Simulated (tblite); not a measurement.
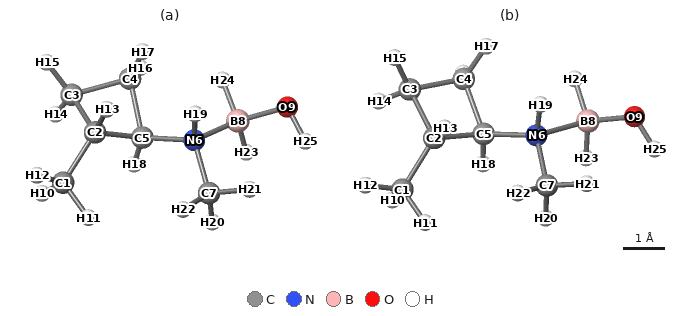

The structure of C₆H₁₆BNO before (left) and after (right) a relaxation, at one scale.

The picture is a ball-and-stick view, seen at a tilt.

All numbers below come from GFN2-xTB geometry optimisation, gas phase (tblite 0.8.0). 

Question: What changed between the two?

Answer: The largest move after the best rigid fit is that of H14, 0.75 Å. Largest moves by element: H 0.75 Å, C 0.36 Å, O 0.31 Å, B 0.30 Å, N 0.13 Å. Among the contacts that change: N6–B8 1.539 → 1.756 Å, B8–O9 1.478 → 1.420 Å, O9–H25 0.992 → 0.954 Å, C7–H20 1.122 → 1.089 Å. Bond angles that change, for instance: N6–C5–H18 118.1° → 107.4°, H16–C4–H17 117.8° → 108.7°, N6–B8–H23 112.2° → 103.0°. Among other motions, torsion angles change about C1–C2 by about 25°, B8–O9 by about 20°, C2–C3 by about 20°. After 116 geometry steps the energy has fallen by 28.8 kcal/mol.

The GFN2-xTB geometry optimisation behind this (25 atoms in its input) needed 1 s of wall time on one thread of Arm Neoverse V1, with a peak memory of 0.18 GiB. The host was shared with other jobs, which can slow a run.
